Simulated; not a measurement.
# C2H6CuP (Cu(PH3)(vinyl)) (triplet): what the fields show

```xyz
10

Cu    0.0026   -0.5643   -0.0481
P    -0.1838   -0.1920    2.0748
H     0.9968    0.1661    2.7842
H    -0.6258   -1.1931    2.9896
H    -1.0190    0.8480    2.5872
C     0.2092   -0.7532   -1.9028
C     0.1086    0.6613   -1.8376
H     0.3470   -1.4683   -2.7249
H     1.0022    1.3091   -1.8658
H    -0.8377    1.1864   -2.0566
```

Geometry: r2SCAN-D4/def2-SVP.

These are results of UKS PBE0-D4/def2-TZVP, not measurements.

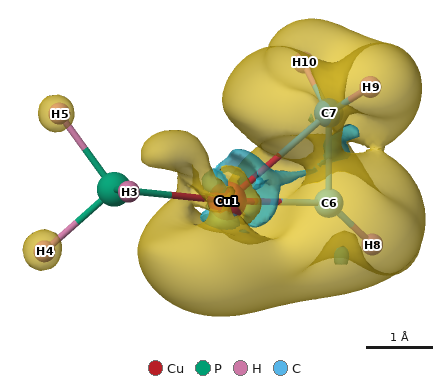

Figure 1. Isosurfaces of the spin density (α minus β) at +0.015 (yellow) and −0.015 e/Å³ (cyan), seen at a tilt.

### Describe the spin distribution.

The unpaired spin (2 electrons) lies mostly on C6 (about 0.9), C7 (about 0.4), Cu1 (about 0.3), H8 (about 0.1), H10 (about 0.1) and H9 (about 0.1), in electrons by Hirshfeld's partition.

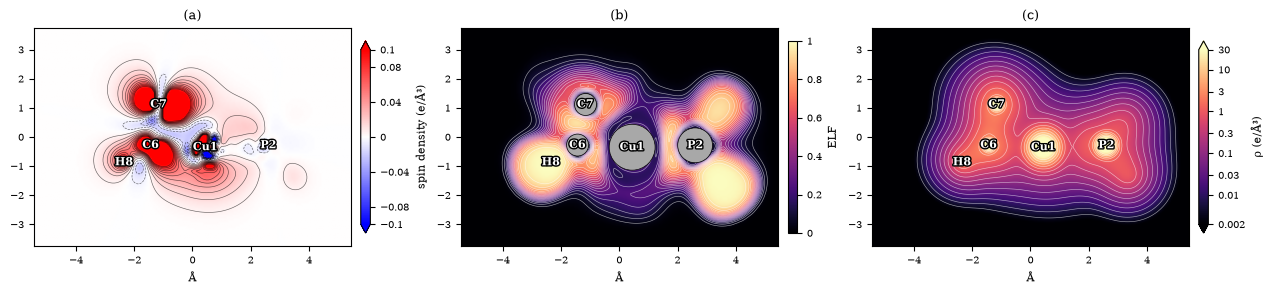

Figure 2. (a) spin density (α minus β); (b) ELF; (c) total electron density on the plane of atoms Cu1, C6 and C7. Grey discs cover the atomic cores in the ELF map.

### Describe what can be read from this map.

The plane passes through Cu, P, C and H nuclei.
C–C (1.42 Å): ρ is about 2 e/Å³ halfway; the ELF peaks at about 0.95 between the atoms, as expected for a covalent bond.
C–Cu (1.88 Å): ρ is about 0.8 e/Å³ halfway; the ELF peaks at about 0.80 in the valence shell of C, 0.7 Å from its nucleus, and is about 0.30 at the midpoint.
Cu–P (2.16 Å): ρ at the midpoint is about 0.66 e/Å³; the ELF peaks at about 0.90 between the atoms.
C–H (1.10 Å): the density is about 1.9 e/Å³ at the midpoint; the ELF climbs to about 1 towards the hydrogen, as it does in any bond to H: an ordinary covalent bond to hydrogen.
C–Cu (2.17 Å): ρ is about 0.48 e/Å³ halfway; the ELF peaks at about 0.70 in the valence shell of C, 0.7 Å from its nucleus, and is about 0.25 at the midpoint.

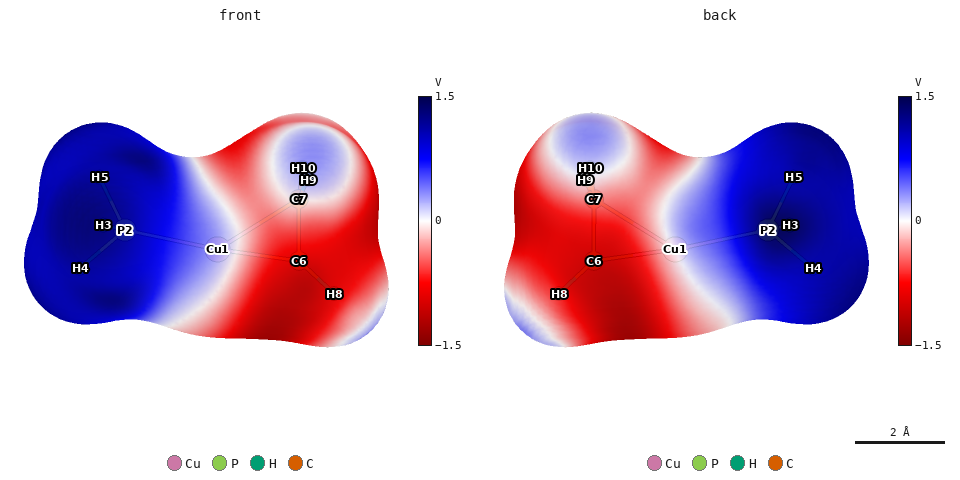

Figure 3. The electrostatic potential painted on the density surface at 0.002 e/bohr³, seen from the front and from behind; the colour scale runs from red (negative) to blue (positive).

### Where is the surface potential most negative and most positive?

The most negative region (about −1.3 V, or −30 kcal/mol for a unit charge) lies over C6, the most positive (about +1.4 V, or +32 kcal/mol for a unit charge) over P2.

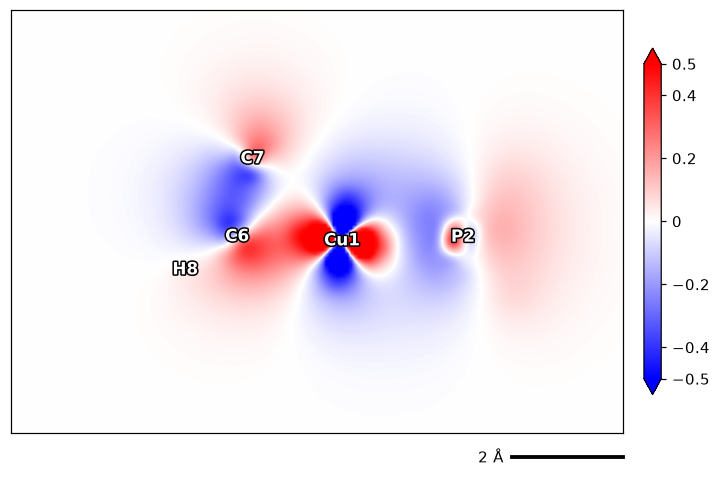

Figure 4. The HOMO−1 (β) on the plane of atoms Cu1, C6 and C7 (values in Å⁻³ᐟ²; the overall sign is arbitrary).

### Where does this orbital lie, and at what energy?

Its weight (Hirshfeld) is mainly on Cu1 (about 60 %), P2 (about 15 %), C6 (about 10 %) and C7 (about 5 %). Its energy is −7.94 eV.

The PBE0-D4/def2-TZVP single point behind this (10 atoms in its input) took 6.5 s of wall time on 4 threads of Arm Neoverse V1. The command was `dft run in.yaml --threads 4 --pin off --events-out ev --progress --plain --max-ram 3916MiB`. The host was shared, and the program was a development build.
